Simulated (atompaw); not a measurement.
# Sb: generating and testing a PAW (atompaw) potential

Do these settings give a usable potential? It is generated, then checked for scattering, ghosts and hardness.

Program: atompaw 4.2.0.5. Reference atom: PBE, scalar-relativistic, spherical and spin-unpolarised. All values are calculated.

### Step 1. The atom and the settings

The settings as typed:

| Quantity | Value |
| --- | --- |
| element | antimony (Sb, Z = 51) |
| type | PAW |
| frozen core | [Ar] 3d10 |
| valence charge | 23 |
| reference configuration | 4s2 4p6 4d10 5s2 5p3 |
| partial waves | 4s (bound): rc 1.25 bohr; 5s (bound): rc 1.45 bohr; 4p (bound): rc 1.35 bohr; 5p (bound): rc 1.45 bohr; 4d (bound): rc 1.10 bohr; 4d channel at 1.35 Ry: rc 1.45 bohr |
| local potential | bessel scheme, radius 1.00 bohr |
| core correction | smooth core density matched at 1.00 bohr |
| augmentation charge | besselshape compensation charge, radius 1.20 bohr; PAW radius 1.45 bohr; waves and projectors: custom polynom vanderbiltortho |

The nodes and maxima of the atom's own shells, from an earlier all-electron run, set the scale for the radii.

All-electron outer shells of the reference configuration (PBE, scalar-relativistic, ld1.x):

```csv
shell,level (eV),outermost node (bohr),outermost maximum (bohr)
3p,-750.40,0.13,0.29
3d,-515.87,–,0.24
4s,-148.83,0.39,0.73
4p,-101.79,0.39,0.76
4d,-33.51,0.38,0.84
5s,-12.83,0.95,1.90
5p,-4.83,1.04,2.35
```

### Step 2. Generating the potential

Input file Sb.input:

```
Sb 51
GGA-PBE scalarrelativistic loggrid 1500 logderivrange -13 5 451
5 5 4 0 0 0
5 1 3
0 0 0
c
c
c
v
v
c
c
v
v
c
v
2
1.45 1.20 1.00 1.00
n
n
y
1.35
n
custom polynom vanderbiltortho besselshape
bessel
1.25
1.45
1.35
1.45
1.10
1.45
PWSCFOUT
UPFDX 0.0125d0 UPFXMIN -7.d0 UPFZMESH 51.d0
END
```

Launch:

```
$ atompaw < Sb.input > Sb.log
```

What the program wrote to the file Sb (summary file):

```text
 Completed calculations for Sb (AE)

 Exchange-correlation type: GGA, Perdew-Burke-Ernzerhof

 Radial integration grid is logarithmic 
 r0 =   1.7079462E-04 h =   8.7105254E-03   n =      1500 rmax =   8.0000000E+01

 Scalar relativistic calculation

 AEatom converged in  32 iterations
   nz     =  51.00
   delta  =       5.686923843717E-17

 All Electron Orbital energies:         
  n  l      occupancy      energy
  1  0      2.0000000E+00 -2.2274354E+03
  2  0      2.0000000E+00 -3.3894963E+02
  3  0      2.0000000E+00 -6.6452300E+01
  4  0      2.0000000E+00 -1.0939119E+01
  5  0      2.0000000E+00 -9.4305315E-01
  2  1      6.0000000E+00 -3.0428394E+02
  3  1      6.0000000E+00 -5.5153219E+01
  4  1      6.0000000E+00 -7.4812156E+00
  5  1      3.0000000E+00 -3.5485471E-01
  3  2      1.0000000E+01 -3.7915629E+01
  4  2      1.0000000E+01 -2.4627677E+00

 Total energy
   Total                    :   -12962.90175608616482

 ---
 Completed calculations for Sb (SC)

 Exchange-correlation type: GGA, Perdew-Burke-Ernzerhof

 Radial integration grid is logarithmic 
 r0 =   1.7079462E-04 h =   8.7105254E-03   n =      1500 rmax =   8.0000000E+01

 Scalar relativistic calculation

 SCatom converged in   4 iterations
   nz     =  51.00
   delta  =       3.353575800673E-16

 Valence Electron Orbital energies:         
  n  l      occupancy      energy
   4  0      2.0000000E+00 -1.0939119E+01
   5  0      2.0000000E+00 -9.4305315E-01
   4  1      6.0000000E+00 -7.4812156E+00
   5  1      3.0000000E+00 -3.5485471E-01
   4  2      1.0000000E+01 -2.4627677E+00

 Total energy
   Total                    :   -12962.90175608425852
   Valence                  :     -773.04108516803387

 PAW parameters: 
       lmax =            2
         rc =    1.4550928549918656     
        irc =         1040
   rc_shape =    1.2013108847458298     
    rc_vloc =    1.0004639013076784     
    rc_core =    1.0004639013076784     
   Vloc: truncated form - Vps(r)=A.sin(qr)/r for r<rc
   Projector type: polynomial pseudization + Vanderbilt ortho.
   Bessel compensation charge shape zeroed at   1.2013E+00

 Number of basis functions     6
 No.   n  nodes  l      Energy         Cp coeff         Occ
  1    4    3    0   -0.1093912E+02  0.7681238E+00  0.2000000E+01
  2    5    4    0   -0.9430532E+00  0.5566139E+01  0.2000000E+01
  3    4    2    1   -0.7481216E+01  0.9053763E+00  0.6000000E+01
  4    5    3    1   -0.3548547E+00 -0.4770531E+01  0.3000000E+01
  5    4    1    2   -0.2462768E+01  0.2172630E+01  0.1000000E+02
  6  999    2    2    0.1350000E+01  0.1311886E+01  0.0000000E+00

 Eigenvalues of overlap operator (in the basis of projectors):
    1        4.25598354E-01
    2        4.34123207E-01
    3        1.12372836E+00
    4        2.55559028E+01
    5        1.41007549E+03
    6        2.12161893E+03

 Orbital leakage outside PAW augmentation regions
   orb  is_core?  %out_of_sphere
   1 0    T           0.00
   2 0    T           0.00
   3 0    T           0.00
   4 0    F           1.82
   5 0    F          86.68
   2 1    T          -0.00
   3 1    T           0.00
   4 1    F           3.93
   5 1    F          94.61
   3 2    T           0.00
   4 2    F          14.68

 Summary of PAW energies
   Total valence energy     :   -773.04116396865720
   Smooth energy            :    363.90750605717363
   One center               :  -1136.94867002583078
   Smooth kinetic           :    157.49016533492932
   Vloc energy              :     55.21166196610591
   Smooth exch-corr         :    -37.80470497589412
   One-center xc            :   -302.39827394149256
```

It took 3 s on 1 thread of AMD EPYC 9R45, shared host.

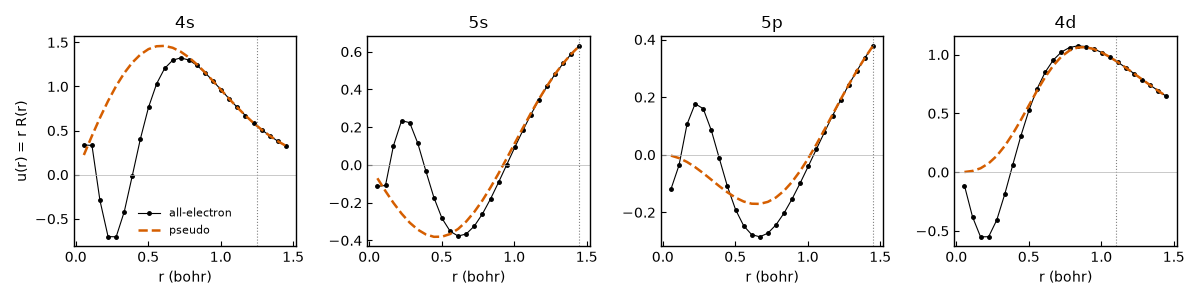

All-electron and pseudo partial waves (4s, 5s, 5p, 4d), with the matching radii dotted. The curves join 26 sampled radii, too few to resolve the innermost nodes.

### Step 3. Scattering by logarithmic derivatives

Taken from the files of the generation run. The phase is arctan(r·u′/u) with u = r·R, unwrapped, with energies in Ry. A pole is an energy at which the radial function vanishes at the test radius. The pseudo phase is shifted by a multiple of π to meet the all-electron one at the reference energy. Levels narrower than the energy grid can be missing from the poles. The last column is the largest difference on the grid between −1 and +1 Ry.

| channel | radius (bohr) | reference (Ry) | poles AE | poles PS | window around the reference with phases within 0.05 rad (Ry) | largest difference near zero (rad) |
| --- | --- | --- | --- | --- | --- | --- |
| s | 1.46 | -0.94 | -10.34 | -10.34 | the whole range | 0.004 |
| p | 1.46 | -0.35 | -6.53 | -6.53 | below 3.4 | 0.001 |
| d | 1.46 | -2.46 | -0.62 | -0.62 | the whole range | 0.000 |

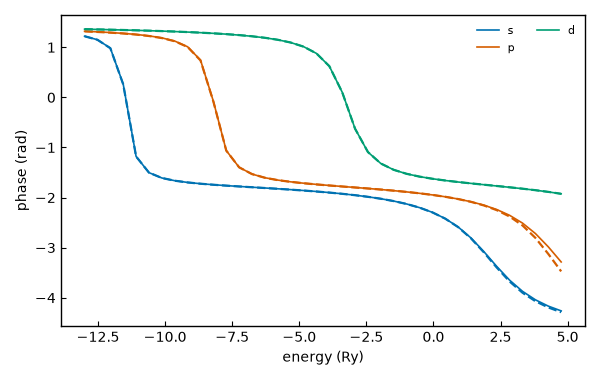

All-electron (solid) and pseudo (dashed) phases against energy.

### Step 4. Plane-wave convergence, by spherical Bessel functions

A separate test, outside the generator: the pseudo-atom's Hamiltonian at the reference potential is diagonalised in spherical Bessel functions j_l(qr) that vanish at 20 bohr, with q² up to the cutoff.

All-electron valence levels (Ry): 4s -10.9391, 5s -0.9431, 4p -7.4812, 5p -0.3549, 4d -2.4628. The lowest levels of each channel (Ry) by cutoff; the last column sums, over occupied levels, occupation times the distance from the level at 400 Ry. A positive value at high cutoff is not a bound level.

```tsv
cutoff (Ry)	s #1	s #2	p #1	p #2	d #1	f #1	Σ f·Δε (mRy)
8	-8.4846	-0.6315	-2.5713	-0.0660	0.0493	0.1091	60979.2
21	-10.8419	-0.9362	-6.6960	-0.3143	0.0485	0.1091	30153.9
45	-10.9377	-0.9428	-7.4774	-0.3544	-2.2026	0.1091	2630.0
70	-10.9390	-0.9430	-7.4805	-0.3548	-2.4588	0.1091	44.2
120	-10.9391	-0.9430	-7.4812	-0.3548	-2.4621	0.1091	6.9
180	-10.9391	-0.9431	-7.4812	-0.3548	-2.4627	0.1091	0.9
230	-10.9391	-0.9431	-7.4812	-0.3548	-2.4628	0.1091	0.1
400	-10.9391	-0.9431	-7.4812	-0.3548	-2.4628	0.1091	0.0
```

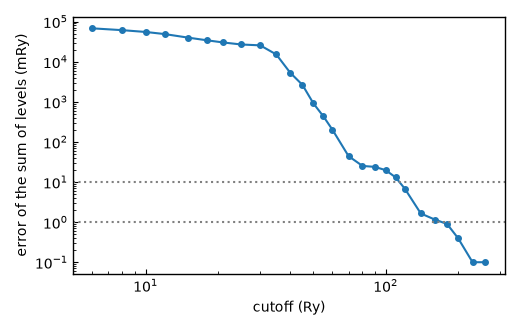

Occupation-weighted error of the valence levels against the cutoff; the dotted lines mark 10 and 1 mRy.

The sum stays within 10 mRy from 120 Ry and within 1 mRy from 180 Ry. The sum leaves out empty levels, which can need more. Ghost test: no level below the all-electron spectrum of its channel (s, p, d, f tested).

### Step 5. Summary of results

| quantity | value |
| --- | --- |
| cutoffs for 10 and 1 mRy, occupied levels | 120 Ry and 180 Ry |
| bound ghosts | none found |
| largest phase difference near zero energy, channels read | 0.004 rad |
| lowest eigenvalue of the overlap (Bessel basis) | 0.496 (d) |
| share of valence orbitals outside the PAW sphere | 4s 2 %, 5s 87 %, 4p 4 %, 5p 95 %, 4d 15 % |
| UPF file | written |

**Reading.** By its cutoff, 120 Ry for the looser tolerance, it is hard. The slowest occupied level is 4d: taken alone it needs 120 Ry to come within 1 mRy, against 70 Ry for 4p. The Bessel-basis test finds no level below the valence levels. Near zero energy the phases of the channels with partial waves agree within 0.004 rad.
